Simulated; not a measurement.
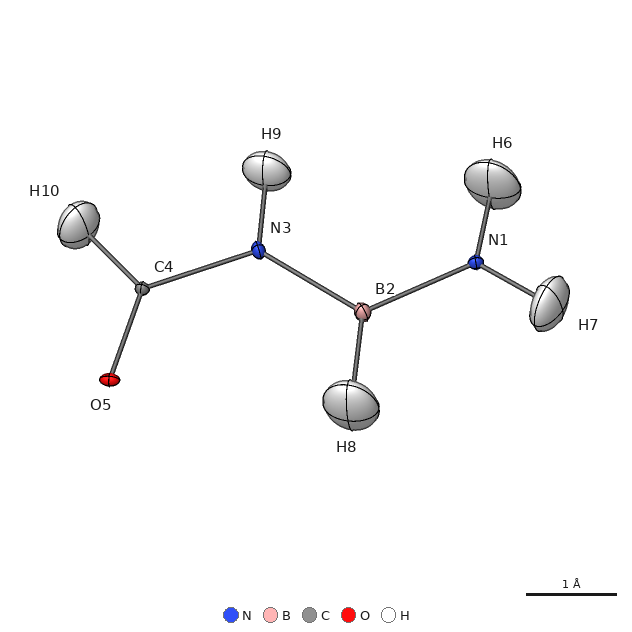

Displacement ellipsoids at the 50 % level, enlarged 1.5 times, from the internal vibrations of the free molecule (harmonic, no overall translation or rotation; no half-axis is drawn under 0.075 Å). Vibrations computed with RKS PBE0-D4/def2-TZVP. Temperature: 0 K (zero-point motion alone).

List U_eq and the three principal root-mean-square amplitudes for each kind of atom.

```tsv
atom	U_eq (Å²)	rms amplitudes (Å)
N1	0.0016	0.033, 0.038, 0.046
B2	0.0026	0.038, 0.043, 0.066
N3	0.0019	0.030, 0.044, 0.053
C4	0.0012	0.027, 0.034, 0.043
O5	0.0014	0.023, 0.036, 0.049
H6	0.0238	0.073, 0.137, 0.217
H7	0.0179	0.074, 0.135, 0.173
H8	0.0226	0.086, 0.136, 0.205
H9	0.0141	0.077, 0.117, 0.151
H10	0.0168	0.079, 0.114, 0.177
```

The PBE0-D4/def2-TZVP vibrational analysis behind this (10 atoms in its input) took 4.6 min on 2 threads of Arm Neoverse N1. The host was shared, so the time is rough. The program was a development build.
